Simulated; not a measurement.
**AsAuI6: density, localisation and related maps**

Input

```
crystal:
  lattice:
    - [6.5292902176, 3.7696874659, 2.3511179278]
    - [-6.5292902176, 3.7696874659, 2.3511179278]
    - [0.0, -7.5393749284, 2.3511179332]
  atoms:
    - { symbol: As, position: [0.5, 0.5, 0.5] }
    - { symbol: Au, position: [0.0, 0.0, 0.0] }
    - { symbol: I, position: [1.0481722745, 0.3446481579, 0.3446481579] }
    - { symbol: I, position: [0.3446481579, 1.0481722745, 0.3446481579] }
    - { symbol: I, position: [0.3446481579, 0.3446481579, 1.0481722745] }
    - { symbol: I, position: [-0.0481722745, 0.6553518421, 0.6553518421] }
    - { symbol: I, position: [0.6553518421, -0.0481722745, 0.6553518421] }
    - { symbol: I, position: [0.6553518421, 0.6553518421, -0.0481722745] }
kpoints:
  mp_grid: { grid: [4, 4, 4] }
hamiltonian:
  xc: r2scan
  dispersion: rvv10
scf:
  occupations: { method: fermi_dirac, width: 0.03 }
relax:
  f_tol: 0.01
  cell: {}
  max_steps: 120
output:
  write_density: true
  write_potential: true
  elf: true
  volumetric_format: npy
```

Launched as:

```sh
dft run input.yaml --threads 4 --pin off --max-ram 4608MiB --backend cpu --events-out ev --progress --plain --runs-dir out
```

Below, planes, directions and counts refer to the conventional cell (a = 13.15 Å, b = 13.15 Å, c = 7.08 Å, α = 90.00°, β = 90.00°, γ = 120.00°).

The fields are those of the run's last geometry, not of the input's.

Space group R-3m; a cell that goes back to a database of computed crystals (as listed there, or changed since), not necessarily the ambient phase; started from the LaAlH6-166 prototype, which need not be the ambient phase.

These are results of an electronic-structure code, DFT, r2SCAN+rVV10, plane waves, PAW, not measurements.

In a PAW calculation such maps are meaningful between the atoms, not at the nuclei.

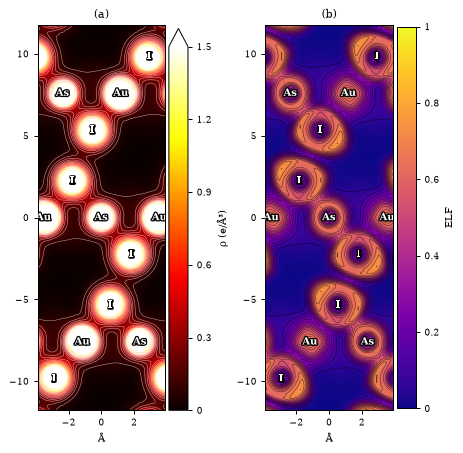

Figure 1. (a) valence pseudo-density; (b) ELF on the (110) plane of the conventional cell.

Question: Read the bonding off the picture.

Answer:
- The section cuts through As, Au and I sites.
- Au–I (2.84 Å): ρ is about 0.36 e/Å³ halfway; the ELF is about 0.40 at the midpoint and 0.25 at its lowest between the atoms.
- As–I (2.89 Å): ρ is about 0.33 e/Å³ halfway; the ELF peaks at about 0.65 between the atoms.
- The density dies away to nearly zero in the voids.
- The features right at Au lie inside the PAW spheres, where the map follows smoothed inner orbitals and isn't to be read closely.

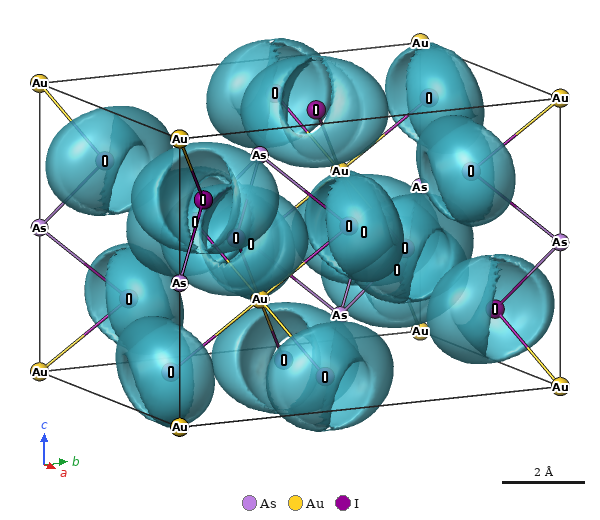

Figure 2. Isosurface of the electron localisation function at 0.7 (cyan), seen slightly off an axis. Only the valence region is drawn (cores and ρ < 0.01 e/Å³ removed). Sticks mark near contacts.

Question: Where are the electrons localised?

Answer: The ELF exceeds this value in 18 regions wrapped around I (the valence shell of each), counted in one cell of 24 atoms. Regions shared between cells count once.

Run time: the r2SCAN+rVV10 relaxation behind this (8 atoms in its input) took 3.8 min of wall time on 4 threads of Intel Xeon at 2.5 GHz (Skylake/Cascade Lake), with a peak memory of 2.8 GiB. The host was shared, so the time is rough. The program was a development build.
